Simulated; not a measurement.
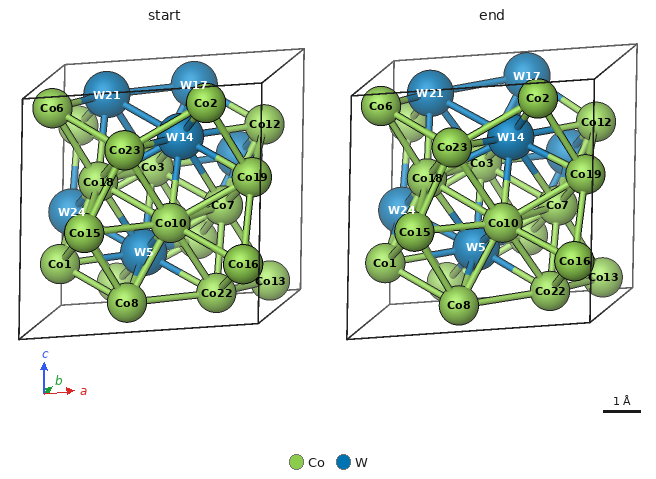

The structure of a crystal of Co3W (a generated structure, set up in P1) (coarse preliminary run) before (left) and after (right) a relaxation, at one scale.

The picture is a ball-and-stick view of the cell of the calculation, seen slightly off an axis.

Case: Co and W exchanged on 4 pairs of sites drawn at random in a supercell of the crystal.

Computed with DFT PBE, scalar-relativistic, plane waves, PAW. (plane-wave cutoff 420 eV; k-point mesh 2 × 2 × 2; occupations gaussian; smearing width 0.1 eV; mesh shifted by (0.5, 0.5, 0.5); collinear spin; cell and atoms relaxed; force threshold 0.04 eV/Å; at most 50 steps)

Q: Summarise the run.

A: Over 5 accepted moves (6 points after the start) the energy falls by 85.3 meV per atom. The largest force component goes from 3.7 to 0.01 eV/Å. The pressure goes from 12.96 to 0.08 GPa. The SCF was repeated once at an unchanged geometry on a basis and grid sized afresh for the cell, which shifted the energy by 0.4 meV per atom at most. A W atom moves most relative to the cell: 0.18 Å along [−3 0 −1]. By element the largest moves are W 0.18 Å, Co 0.12 Å. Cell: a 6.548 → 6.651 Å (+1.6 %), b 6.548 → 6.593 Å (+0.7 %), c 6.548 → 6.629 Å (+1.2 %), α 85.0° → 84.8°, β 85.0° → 84.7°. Volume +3.5 %. Some distances before and after: W–W 2.521 → 2.814 Å, W–W 2.541 → 2.802 Å, W–W 2.598 → 2.832 Å, Co–Co 2.444 → 2.661 Å. The space group stays P1 (No. 1). Cost: 7.3 min on 4 threads of Arm Neoverse V2, with other jobs on the host, peak memory 1.7 GiB.

Limits of the set-up: the k-point mesh is coarse for a cell with partly filled bands.
